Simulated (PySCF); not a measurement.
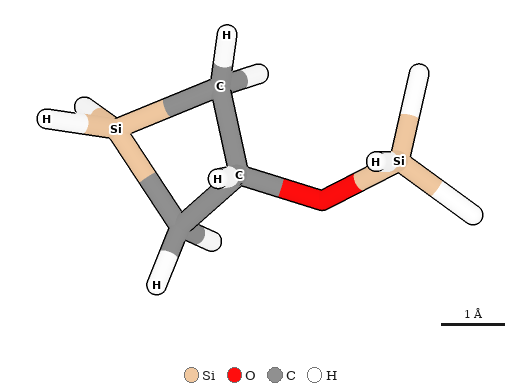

The input geometry (stick view, seen at a tilt).

Excited-state calculation, with input and output: C$_{3}$H$_{10}$OSi$_{2}$

The run: excited-state calculation of C$_{3}$H$_{10}$OSi$_{2}$. Method and program: TDDFT PBE0/def2-SVPD, vertical, IEF-PCM acetone (non-equilibrium linear response), core orbitals frozen in the response (PySCF 2.14.0).

The geometry comes from this level: PBE0-D3(BJ)/def2-SVP. It belongs to a series of runs on one base structure; here: solvent acetone.

Output
```
coarse grid: 13792 points
cycle   1  E = -773.5698774382  dE =  4.408e-01  |g| = 6.608e-01  |ddm| = 5.042e+00
cycle   2  E = -773.4390155707  dE =  1.309e-01  |g| = 1.040e+00  |ddm| = 2.100e+00
cycle   3  E = -773.6587169527  dE = -2.197e-01  |g| = 1.058e-01  |ddm| = 1.336e+00
cycle   4  E = -773.6607457926  dE = -2.029e-03  |g| = 4.178e-02  |ddm| = 1.786e-01
cycle   5  E = -773.6611760300  dE = -4.302e-04  |g| = 5.578e-03  |ddm| = 6.192e-02
cycle   6  E = -773.6611828407  dE = -6.811e-06  |g| = 2.259e-03  |ddm| = 1.257e-02
final grid: 122408 points
cycle   7  E = -773.7671267096  dE = -2.047e-05  |g| = 1.093e-02  |ddm| = 1.126e-01
cycle   8  E = -773.7670972061  dE =  2.950e-05  |g| = 1.619e-02  |ddm| = 2.988e-02
cycle   9  E = -773.7671530450  dE = -5.584e-05  |g| = 1.142e-03  |ddm| = 1.811e-02
cycle  10  E = -773.7671533315  dE = -2.865e-07  |g| = 1.727e-04  |ddm| = 1.639e-03
cycle  11  E = -773.7671533386  dE = -7.097e-09  |g| = 3.326e-05  |ddm| = 4.659e-04
cycle  12  E = -773.7671533389  dE = -2.929e-10  |g| = 1.134e-05  |ddm| = 1.245e-04
```

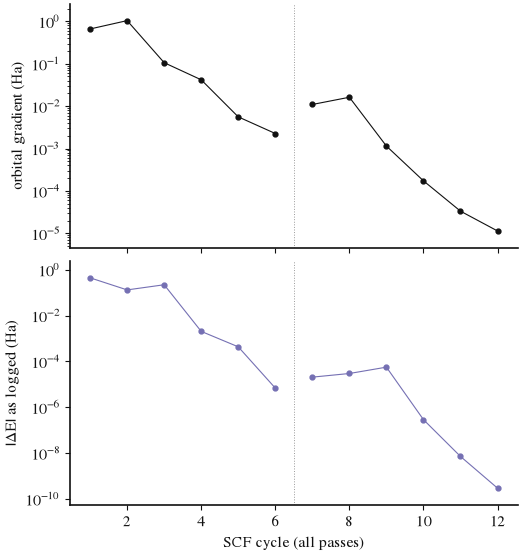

Convergence of the self-consistent field: orbital gradient and size of the energy change against the SCF cycle. The dotted line marks the change from a coarse to the final integration grid. The first 6 cycles use a coarse grid, the final grid takes over at cycle 7, and the field converges after 12 cycles in all.

```
converged SCF energy = -773.7671533389

Static polarisability (au): isotropic 123.599, principal 112.939 115.273 142.586

Singlet excitations
state   eV       nm        f      main configurations
  1   6.7807    182.8   0.01274   H->L 0.92
  2   7.1036    174.5   0.03516   H->L+1 0.88
  3   7.3916    167.7   0.00055   H-1->L 0.86
  4   7.4400    166.6   0.01466   H->L+2 0.93
  5   7.5476    164.3   0.24519   H-1->L+1 0.87
  6   7.7136    160.7   0.04227   H-2->L 0.72, H-1->L+2 0.08
```

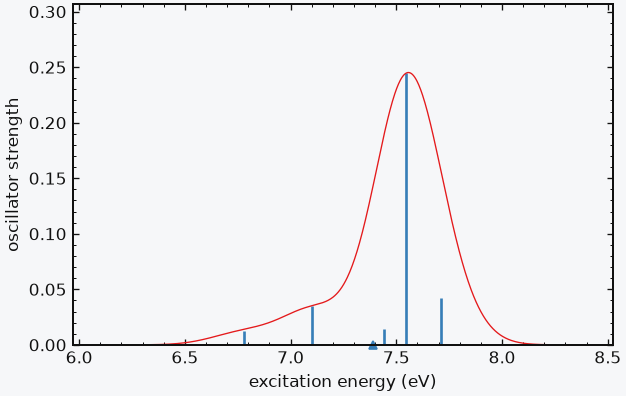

Computed excitations as sticks (degenerate states added up, dark ones marked on the axis), with a Gaussian envelope of 0.35 eV full width at half maximum, scaled to the tallest. Of the 6 states the lowest lies at 6.78 eV (f = 0.013); the strongest line is at 7.55 eV, or 164 nm (f = 0.245).

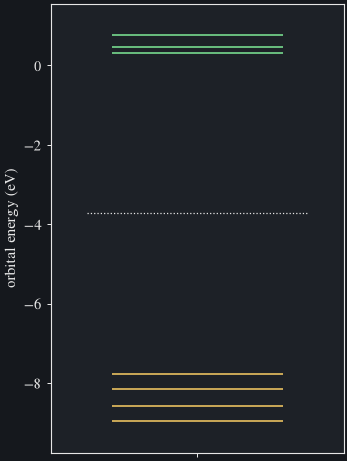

Orbital energies near the frontier; the dotted line parts filled from empty levels, and levels within 0.02 eV of each other stand side by side. Highest filled −7.77 eV, lowest empty 0.32 eV, 8.09 eV apart.

This output came from the following input.

Input
```
{"job": {"kind": "uv", "xc": "PBE0", "basis": "def2-SVPD", "solvent": "acetone", "nstates": 6, "ntriplets": 0}, "charge": 0, "multiplicity": 1}
Si     2.620871     0.477773     0.053687
O      1.266464    -0.254422    -0.585706
C      0.052468    -0.400682     0.104186
C     -0.743606     0.899715     0.369504
Si    -2.312742    -0.144889     0.147704
C     -0.988313    -1.220133    -0.681163
H      2.940382    -0.104767     1.396277
H      2.431989     1.953064     0.213974
H      3.732683     0.218106    -0.899929
H      0.236834    -0.901875     1.076820
H     -0.636216     1.572202    -0.498746
H     -0.502266     1.456129     1.285604
H     -3.425611     0.401826    -0.684236
H     -2.874414    -0.704304     1.413830
H     -0.913403    -0.949577    -1.747597
H     -0.927509    -2.312102    -0.585356
```

The first line tells a small driver script what to run in PySCF; the rest is the geometry in Å.

Launch command:
```bash
OMP_NUM_THREADS=1 python <driver script> task.json out
```

Key numbers

```tsv
quantity	value
outcome	converged
total energy	−773.767153 hartree
HOMO	−7.77 eV
LUMO	0.32 eV
dipole moment	1.03 D
mean polarisability	123.60 a.u.
lowest excitation	6.78 eV
hardware	1 CPU thread, shared host
wall time	31 s
peak memory	0.93 GiB
```

Hardware used: one thread of Arm Neoverse V1. The machine was shared with other jobs.
